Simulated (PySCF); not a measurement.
# C₇H₅NO: NMR shielding calculation

System: C₇H₅NO (benzoxazole).
Method: GIAO KT3/pcSseg-1 NMR shielding, non-relativistic, gas phase (PySCF 2.14.0).

The geometry comes from this level: GFN2-xTB. It belongs to a series of runs on one base structure; here: KT3/pcSseg-1; level_shift 0.1; aux def2-universal-jkfit. Figures and captions count atoms from 1; the log counts them from 0 in places.

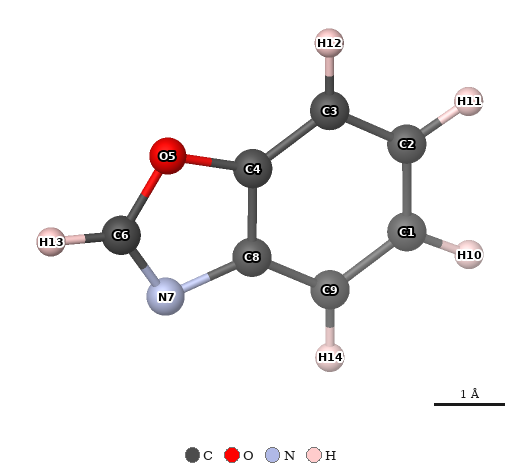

**Figure 1.** The structure as given in the input (ball-and-stick view, seen at an oblique angle; atoms are numbered from 1 in the order of the input).

Input
```
{"job": {"kind": "nmr", "xc": "KT3", "basis": "pcSseg-1", "pop": true, "scf": {"level_shift": 0.1, "aux": "def2-universal-jkfit"}}, "charge": 0, "multiplicity": 1}
C     -1.725796     0.762148     0.143837
C     -1.774346    -0.632181     0.179999
C     -0.631373    -1.404389     0.089642
C      0.562761    -0.719216    -0.038637
O      1.835758    -1.183431    -0.147034
C      2.584261    -0.066338    -0.243386
N      1.949434     1.047298    -0.210292
C      0.624511     0.689317    -0.077414
C     -0.534942     1.447314     0.014961
H     -2.649301     1.316178     0.219707
H     -2.731859    -1.120220     0.281787
H     -0.662617    -2.481520     0.117820
H      3.646548    -0.179034    -0.339718
H     -0.493717     2.523601    -0.013439
```

The first line tells a small driver script what to run in PySCF; the rest is the geometry in Å.

Command:
```bash
OMP_NUM_THREADS=1 python <driver script> task.json out
```

Log
```
final grid: 127520 points
cycle   1  E = -405.8501605655  dE =  1.717e+00  |g| = 6.551e-01  |ddm| = 3.927e+00
cycle   2  E = -405.7695831468  dE =  8.058e-02  |g| = 9.298e-01  |ddm| = 1.295e+00
cycle   3  E = -405.9410156192  dE = -1.714e-01  |g| = 1.230e-01  |ddm| = 5.480e-01
cycle   4  E = -405.9450834222  dE = -4.068e-03  |g| = 2.998e-02  |ddm| = 1.651e-01
cycle   5  E = -405.9452814686  dE = -1.980e-04  |g| = 1.025e-02  |ddm| = 4.331e-02
cycle   6  E = -405.9452977383  dE = -1.627e-05  |g| = 4.994e-03  |ddm| = 9.989e-03
cycle   7  E = -405.9453028650  dE = -5.127e-06  |g| = 1.893e-03  |ddm| = 4.708e-03
cycle   8  E = -405.9453036029  dE = -7.379e-07  |g| = 5.164e-04  |ddm| = 1.687e-03
cycle   9  E = -405.9453036572  dE = -5.432e-08  |g| = 1.723e-04  |ddm| = 4.881e-04
cycle  10  E = -405.9453036644  dE = -7.183e-09  |g| = 3.136e-05  |ddm| = 1.769e-04
cycle  11  E = -405.9453036646  dE = -2.107e-10  |g| = 1.148e-05  |ddm| = 4.082e-05
level shift removed, Fock matrix diagonalised once more
converged SCF energy = -405.9453036646

GIAO shielding tensors (ppm)
atom      isotropic    diamagn.    paramagn.     s11        s22        s33       span
  0 C       66.701     252.955    -186.254    -31.253     57.466    173.890    205.143
  1 C       67.215     252.868    -185.654    -28.936     58.270    172.311    201.247
  2 C       80.045     252.245    -172.200      8.350     60.152    171.633    163.283
  3 C       39.115     262.565    -223.450    -29.247     26.559    120.035    149.281
  4 O       48.559     400.005    -351.446    -73.042     16.624    202.094    275.135
  5 C       41.322     251.954    -210.632    -28.888     68.938     83.916    112.803
  6 N       -3.810     330.043    -333.853   -178.844    -55.945    223.359    402.203
  7 C       48.880     258.934    -210.054    -12.822     23.465    135.997    148.820
  8 C       69.785     250.155    -180.370    -12.157     53.971    167.542    179.699
  9 H       24.341      30.520      -6.179     20.370     25.661     26.992      6.622
 10 H       24.362      30.650      -6.288     20.305     25.778     27.003      6.698
 11 H       24.200      30.917      -6.717     19.518     25.971     27.110      7.592
 12 H       23.980      28.891      -4.911     19.343     25.268     27.330      7.987
 13 H       23.841      31.001      -7.160     19.577     25.143     26.803      7.225
```

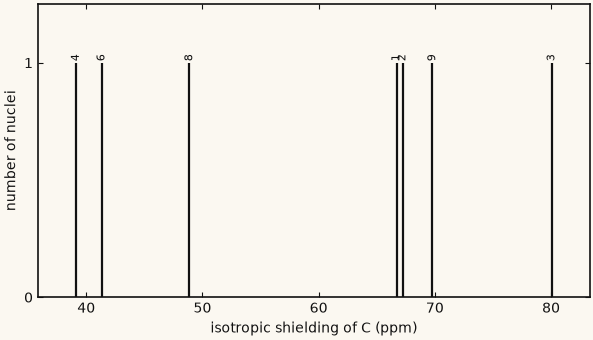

**Figure 2.** Isotropic shieldings of the carbon nuclei in this fixed geometry, labelled by atom number; shielding grows to the right, so chemical shift grows to the left. The least shielded is C4 (39.1 ppm), the most shielded C3 (80.0 ppm).

Results in brief

```tsv
quantity	value
outcome	converged
total energy	−405.945304 hartree
HOMO	−6.11 eV
LUMO	−1.75 eV
dipole moment	1.28 D
isotropic shielding, C	39.1 to 80.0 ppm
isotropic shielding, O	48.6 ppm
isotropic shielding, N	−3.8 ppm
isotropic shielding, H	23.8 to 24.4 ppm
hardware	1 CPU thread, shared host
wall time	30 s
peak memory	0.67 GiB
```

Settings chosen away from the usual ones: KT3/pcSseg-1; level_shift 0.1; aux def2-universal-jkfit.

Hardware used: one thread of Arm Neoverse V2. The machine was shared with other jobs.
